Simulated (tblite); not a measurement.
# C3H8ClPPt: geometry relaxation

System: C3H8ClPPt (Pt(allyl)Cl(PH3)).
Method: GFN2-xTB geometry optimisation, gas phase (tblite 0.8.0).

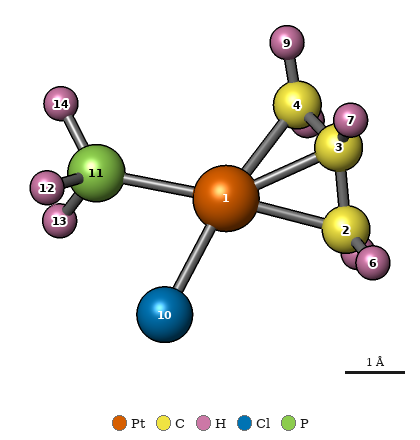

*The input geometry (ball-and-stick view, seen at a tilt; atoms are numbered from 1 in the order of the input). Sticks mark near contacts.*

## Input
```
{"job": {"xc": "GFN2-xTB", "basis": "xTB", "kind": "relax"}, "charge": 0, "multiplicity": 1}
Pt     0.265300     0.031100    -0.354700
C      1.675700     0.355600     1.178100
C      0.689900    -0.540100     1.639400
C     -0.669700    -0.115000     1.551800
H      1.569600     1.416500     1.390800
H      2.702000     0.006000     1.162200
H      0.921100    -1.578200     1.822700
H     -0.909400     0.917200     1.798200
H     -1.436500    -0.836100     1.825700
Cl     1.478200     0.532800    -2.245700
P     -1.269200    -0.053600    -2.023000
H     -0.966700    -0.874600    -3.085900
H     -1.435100     1.114400    -2.731500
H     -2.615900    -0.376400    -1.950300
```

The first line tells a small driver script what to run in tblite; the rest is the geometry in Å.

Run on 1 CPU thread, shared host.

Launch command:
```bash
OMP_NUM_THREADS=1 python <driver script> task.json out
```

## Log
```
step      E/eV     max force
  0    -602.29743    0.796
  1    -602.30544    0.237
  2    -602.30684    0.082
  3    -602.30760    0.053
  4    -602.30790    0.048
  5    -602.30811    0.031
  6    -602.30819    0.026
  7    -602.30825    0.017
  8    -602.30828    0.015
  9    -602.30830    0.010
 10    -602.30832    0.011
 11    -602.30833    0.011
 12    -602.30835    0.014
 13    -602.30837    0.014
 14    -602.30839    0.011
 15    -602.30841    0.013
 16    -602.30843    0.012
 17    -602.30845    0.010
 18    -602.30846    0.012
 19    -602.30848    0.012
 20    -602.30849    0.009
 21    -602.30850    0.009
 22    -602.30851    0.009
 23    -602.30852    0.013
 24    -602.30854    0.015
 25    -602.30857    0.012
 26    -602.30859    0.015
 27    -602.30862    0.016
 28    -602.30865    0.015
 29    -602.30868    0.018
 30    -602.30871    0.013
 31    -602.30873    0.013
 32    -602.30874    0.012
 33    -602.30875    0.009
 34    -602.30876    0.009
 35    -602.30877    0.008
 36    -602.30878    0.007
 37    -602.30879    0.006
 38    -602.30879    0.010
 39    -602.30880    0.011
 40    -602.30880    0.007
 41    -602.30881    0.004
 42    -602.30881    0.004
 43    -602.30881    0.006
 44    -602.30881    0.006
 45    -602.30881    0.005
 46    -602.30881    0.003
 47    -602.30882    0.004
 48    -602.30882    0.005
 49    -602.30882    0.005
 50    -602.30882    0.003
```

## Trajectory as extended XYZ (Å, eV, eV/Å), 12 frames, from step=0 to step=50
```
14
Properties=species:S:1:pos:R:3:forces:R:3 step=0 energy=-602.29743
Pt    0.2653    0.0311   -0.3547   -0.2030  -0.0030   0.0140
C     1.6757    0.3556    1.1781    0.2350  -0.1730   0.1170
C     0.6899   -0.5401    1.6394   -0.6150   0.4650  -0.1960
C    -0.6697   -0.1150    1.5518    0.3350  -0.3670   0.1380
H     1.5696    1.4165    1.3908   -0.0200   0.1090  -0.0100
H     2.7020    0.0060    1.1622    0.0260   0.0520  -0.0370
H     0.9211   -1.5782    1.8227    0.0810  -0.2470   0.0700
H    -0.9094    0.9172    1.7982   -0.0270   0.0040  -0.0080
H    -1.4365   -0.8361    1.8257    0.0710   0.1480  -0.0600
Cl    1.4782    0.5328   -2.2457    0.0580   0.0160  -0.0770
P    -1.2692   -0.0536   -2.0230    0.1850  -0.0270   0.1430
H    -0.9667   -0.8746   -3.0859    0.0030   0.0130  -0.0370
H    -1.4351    1.1144   -2.7315    0.0080   0.0440  -0.0700
H    -2.6159   -0.3764   -1.9503   -0.1370  -0.0330   0.0130
14
Properties=species:S:1:pos:R:3:forces:R:3 step=4 energy=-602.30790
Pt    0.2573    0.0324   -0.3543   -0.0010   0.0180   0.0120
C     1.6804    0.3529    1.1852    0.0250  -0.0080   0.0140
C     0.6818   -0.5362    1.6337    0.0040   0.0190   0.0110
C    -0.6669   -0.1203    1.5601    0.0300  -0.0280  -0.0060
H     1.5700    1.4190    1.3886    0.0060  -0.0030  -0.0170
H     2.7069    0.0072    1.1609    0.0030   0.0150   0.0000
H     0.9219   -1.5801    1.8241    0.0040  -0.0250   0.0010
H    -0.9108    0.9137    1.7957   -0.0210   0.0250   0.0030
H    -1.4367   -0.8321    1.8239   -0.0430  -0.0180   0.0130
Cl    1.4812    0.5335   -2.2501    0.0060   0.0000  -0.0140
P    -1.2657   -0.0543   -2.0195   -0.0390   0.0060  -0.0170
H    -0.9662   -0.8728   -3.0871    0.0060   0.0150   0.0010
H    -1.4335    1.1144   -2.7344    0.0170  -0.0160  -0.0130
H    -2.6203   -0.3777   -1.9490    0.0040  -0.0010   0.0120
14
Properties=species:S:1:pos:R:3:forces:R:3 step=9 energy=-602.30830
Pt    0.2567    0.0352   -0.3536   -0.0010  -0.0040   0.0030
C     1.6820    0.3520    1.1870   -0.0040  -0.0010  -0.0010
C     0.6827   -0.5365    1.6359   -0.0010  -0.0030  -0.0090
C    -0.6669   -0.1222    1.5614    0.0010   0.0000   0.0040
H     1.5712    1.4190    1.3857    0.0000  -0.0010  -0.0050
H     2.7093    0.0091    1.1611   -0.0030   0.0000   0.0040
H     0.9225   -1.5820    1.8240    0.0000   0.0090   0.0020
H    -0.9133    0.9131    1.7952   -0.0020  -0.0090   0.0000
H    -1.4401   -0.8326    1.8251    0.0080   0.0010   0.0000
Cl    1.4816    0.5333   -2.2520   -0.0030  -0.0010   0.0020
P    -1.2680   -0.0533   -2.0194    0.0040   0.0060   0.0020
H    -0.9655   -0.8705   -3.0870    0.0000   0.0010   0.0060
H    -1.4311    1.1129   -2.7383    0.0000  -0.0020  -0.0100
H    -2.6219   -0.3780   -1.9472    0.0010   0.0050   0.0010
14
Properties=species:S:1:pos:R:3:forces:R:3 step=13 energy=-602.30837
Pt    0.2567    0.0351   -0.3532   -0.0070  -0.0010  -0.0050
C     1.6817    0.3517    1.1865    0.0060   0.0040   0.0000
C     0.6827   -0.5367    1.6354    0.0030   0.0050   0.0050
C    -0.6667   -0.1229    1.5617   -0.0030  -0.0020  -0.0030
H     1.5714    1.4188    1.3836   -0.0060   0.0060   0.0000
H     2.7090    0.0094    1.1625    0.0050  -0.0060   0.0000
H     0.9230   -1.5813    1.8245    0.0030  -0.0080   0.0030
H    -0.9145    0.9114    1.7953    0.0000   0.0100   0.0030
H    -1.4391   -0.8333    1.8259   -0.0040  -0.0130   0.0020
Cl    1.4805    0.5330   -2.2517    0.0010   0.0010  -0.0020
P    -1.2678   -0.0513   -2.0190   -0.0020   0.0020  -0.0040
H    -0.9653   -0.8700   -3.0851    0.0010  -0.0080   0.0040
H    -1.4305    1.1121   -2.7424   -0.0010   0.0030  -0.0020
H    -2.6218   -0.3765   -1.9463    0.0030   0.0070   0.0000
14
Properties=species:S:1:pos:R:3:forces:R:3 step=18 energy=-602.30846
Pt    0.2551    0.0352   -0.3533    0.0050   0.0050   0.0040
C     1.6822    0.3517    1.1863   -0.0030  -0.0020   0.0050
C     0.6832   -0.5363    1.6360    0.0000  -0.0010  -0.0030
C    -0.6674   -0.1243    1.5618    0.0070  -0.0030   0.0030
H     1.5702    1.4197    1.3805    0.0020  -0.0070  -0.0010
H     2.7096    0.0086    1.1640   -0.0090   0.0070  -0.0030
H     0.9244   -1.5810    1.8260   -0.0010   0.0060   0.0000
H    -0.9161    0.9101    1.7963   -0.0010  -0.0080   0.0010
H    -1.4376   -0.8373    1.8272    0.0020   0.0050  -0.0020
Cl    1.4795    0.5330   -2.2520    0.0010   0.0010  -0.0020
P    -1.2677   -0.0477   -2.0199   -0.0010  -0.0010  -0.0020
H    -0.9649   -0.8726   -3.0811   -0.0030  -0.0070   0.0010
H    -1.4299    1.1122   -2.7491    0.0040   0.0000   0.0020
H    -2.6215   -0.3718   -1.9451   -0.0030   0.0060  -0.0030
14
Properties=species:S:1:pos:R:3:forces:R:3 step=22 energy=-602.30851
Pt    0.2550    0.0364   -0.3530   -0.0020  -0.0020  -0.0030
C     1.6819    0.3516    1.1869    0.0010   0.0040  -0.0070
C     0.6835   -0.5363    1.6365    0.0010  -0.0020   0.0000
C    -0.6670   -0.1254    1.5623   -0.0050   0.0010  -0.0010
H     1.5698    1.4195    1.3790   -0.0010   0.0070   0.0060
H     2.7091    0.0092    1.1640    0.0060   0.0000  -0.0020
H     0.9253   -1.5804    1.8269    0.0020  -0.0070   0.0010
H    -0.9172    0.9083    1.7971    0.0000   0.0020   0.0020
H    -1.4365   -0.8389    1.8274   -0.0030  -0.0020  -0.0020
Cl    1.4792    0.5333   -2.2526   -0.0010   0.0010   0.0010
P    -1.2676   -0.0463   -2.0206    0.0010  -0.0020   0.0050
H    -0.9654   -0.8758   -3.0787   -0.0060   0.0010   0.0030
H    -1.4285    1.1124   -2.7522    0.0070  -0.0050   0.0000
H    -2.6221   -0.3679   -1.9452   -0.0010   0.0040  -0.0030
14
Properties=species:S:1:pos:R:3:forces:R:3 step=27 energy=-602.30862
Pt    0.2543    0.0384   -0.3524    0.0000  -0.0090   0.0040
C     1.6812    0.3531    1.1858    0.0020  -0.0020   0.0090
C     0.6846   -0.5372    1.6365    0.0000   0.0080  -0.0010
C    -0.6669   -0.1283    1.5629    0.0050  -0.0020   0.0000
H     1.5681    1.4212    1.3791   -0.0020  -0.0090   0.0030
H     2.7093    0.0122    1.1619   -0.0060   0.0040  -0.0010
H     0.9284   -1.5811    1.8290   -0.0010   0.0110  -0.0120
H    -0.9200    0.9042    1.8005    0.0060   0.0010  -0.0020
H    -1.4355   -0.8436    1.8263    0.0030  -0.0020  -0.0010
Cl    1.4779    0.5348   -2.2533   -0.0030   0.0000   0.0050
P    -1.2676   -0.0446   -2.0199   -0.0070   0.0000  -0.0030
H    -0.9706   -0.8842   -3.0712    0.0010   0.0000  -0.0020
H    -1.4193    1.1096   -2.7598    0.0100   0.0010  -0.0040
H    -2.6246   -0.3551   -1.9474   -0.0060  -0.0020   0.0060
14
Properties=species:S:1:pos:R:3:forces:R:3 step=31 energy=-602.30873
Pt    0.2531    0.0376   -0.3513   -0.0040   0.0050  -0.0060
C     1.6808    0.3547    1.1861   -0.0030   0.0030   0.0030
C     0.6856   -0.5368    1.6365    0.0020  -0.0040   0.0000
C    -0.6668   -0.1309    1.5634    0.0040   0.0010   0.0020
H     1.5656    1.4219    1.3807    0.0000   0.0060   0.0000
H     2.7094    0.0158    1.1596   -0.0040   0.0000   0.0040
H     0.9315   -1.5798    1.8275    0.0010  -0.0110  -0.0070
H    -0.9210    0.9007    1.8031   -0.0020   0.0020  -0.0030
H    -1.4338   -0.8488    1.8250    0.0040   0.0040   0.0040
Cl    1.4757    0.5363   -2.2523   -0.0020  -0.0030   0.0040
P    -1.2690   -0.0431   -2.0195    0.0000  -0.0020  -0.0030
H    -0.9760   -0.8923   -3.0644   -0.0010  -0.0020  -0.0020
H    -1.4068    1.1069   -2.7687    0.0010  -0.0010   0.0010
H    -2.6290   -0.3429   -1.9479    0.0030   0.0020   0.0030
14
Properties=species:S:1:pos:R:3:forces:R:3 step=36 energy=-602.30878
Pt    0.2518    0.0384   -0.3512    0.0030   0.0010   0.0020
C     1.6801    0.3560    1.1868    0.0020  -0.0010   0.0000
C     0.6863   -0.5375    1.6362   -0.0010   0.0030  -0.0040
C    -0.6662   -0.1318    1.5640   -0.0010  -0.0030   0.0000
H     1.5642    1.4233    1.3816   -0.0020  -0.0050   0.0020
H     2.7087    0.0175    1.1598    0.0000   0.0030   0.0010
H     0.9330   -1.5812    1.8246   -0.0010   0.0050  -0.0050
H    -0.9216    0.8997    1.8034    0.0030  -0.0010   0.0010
H    -1.4323   -0.8502    1.8257   -0.0050  -0.0010   0.0050
Cl    1.4747    0.5362   -2.2513    0.0020  -0.0010  -0.0030
P    -1.2691   -0.0428   -2.0200    0.0010   0.0010   0.0010
H    -0.9786   -0.8965   -3.0622   -0.0020  -0.0010   0.0000
H    -1.4015    1.1057   -2.7724   -0.0030  -0.0020  -0.0010
H    -2.6302   -0.3372   -1.9473    0.0030   0.0010   0.0000
14
Properties=species:S:1:pos:R:3:forces:R:3 step=40 energy=-602.30880
Pt    0.2517    0.0392   -0.3509    0.0010  -0.0020  -0.0070
C     1.6799    0.3565    1.1869   -0.0010   0.0000   0.0010
C     0.6864   -0.5376    1.6354    0.0000  -0.0020   0.0010
C    -0.6665   -0.1326    1.5644    0.0000   0.0010   0.0010
H     1.5630    1.4234    1.3826   -0.0010   0.0020   0.0030
H     2.7088    0.0190    1.1605    0.0010   0.0010   0.0000
H     0.9335   -1.5813    1.8217    0.0000  -0.0020   0.0000
H    -0.9212    0.8990    1.8038   -0.0010  -0.0010   0.0030
H    -1.4325   -0.8510    1.8274    0.0010   0.0020   0.0000
Cl    1.4748    0.5358   -2.2514    0.0020  -0.0010  -0.0020
P    -1.2685   -0.0426   -2.0202   -0.0010   0.0010  -0.0010
H    -0.9804   -0.8988   -3.0610    0.0000   0.0010   0.0020
H    -1.3996    1.1046   -2.7745   -0.0010   0.0000  -0.0020
H    -2.6302   -0.3340   -1.9469    0.0000  -0.0010   0.0010
14
Properties=species:S:1:pos:R:3:forces:R:3 step=45 energy=-602.30881
Pt    0.2520    0.0392   -0.3515    0.0000   0.0030   0.0040
C     1.6796    0.3568    1.1871    0.0010   0.0000   0.0000
C     0.6864   -0.5380    1.6349    0.0010   0.0010  -0.0020
C    -0.6664   -0.1328    1.5645    0.0020   0.0000  -0.0010
H     1.5622    1.4236    1.3839   -0.0010  -0.0020   0.0000
H     2.7088    0.0201    1.1606   -0.0010   0.0010   0.0000
H     0.9337   -1.5819    1.8205   -0.0010   0.0010   0.0000
H    -0.9211    0.8985    1.8051    0.0010   0.0010   0.0010
H    -1.4323   -0.8510    1.8279    0.0000  -0.0010  -0.0020
Cl    1.4755    0.5354   -2.2521    0.0000  -0.0010   0.0010
P    -1.2686   -0.0421   -2.0205    0.0000   0.0000   0.0000
H    -0.9813   -0.9000   -3.0600    0.0000   0.0000  -0.0010
H    -1.3988    1.1043   -2.7763   -0.0010  -0.0010  -0.0010
H    -2.6303   -0.3326   -1.9463    0.0000   0.0000   0.0010
14
Properties=species:S:1:pos:R:3:forces:R:3 step=50 energy=-602.30882
Pt    0.2520    0.0403   -0.3514    0.0000   0.0000  -0.0030
C     1.6796    0.3570    1.1874   -0.0010   0.0000   0.0000
C     0.6866   -0.5382    1.6344   -0.0010  -0.0010   0.0020
C    -0.6661   -0.1327    1.5644   -0.0020   0.0010   0.0010
H     1.5614    1.4234    1.3851    0.0010   0.0020   0.0000
H     2.7088    0.0208    1.1607    0.0020  -0.0010   0.0000
H     0.9335   -1.5823    1.8198    0.0010   0.0000  -0.0010
H    -0.9203    0.8985    1.8061    0.0000  -0.0010   0.0000
H    -1.4322   -0.8510    1.8269    0.0000   0.0010  -0.0020
Cl    1.4760    0.5345   -2.2522    0.0000   0.0000   0.0010
P    -1.2687   -0.0417   -2.0205    0.0010   0.0000   0.0000
H    -0.9817   -0.9005   -3.0596    0.0000   0.0000   0.0020
H    -1.3991    1.1038   -2.7777   -0.0010   0.0000   0.0000
H    -2.6304   -0.3323   -1.9456    0.0000   0.0000   0.0000
```

## Results in brief

- outcome: converged
- total energy: −602.3088 eV
- wall time: 0.7 s
- peak memory: 0.17 GiB

Hardware: one thread of AMD EPYC 7R43. The machine was shared with other jobs.
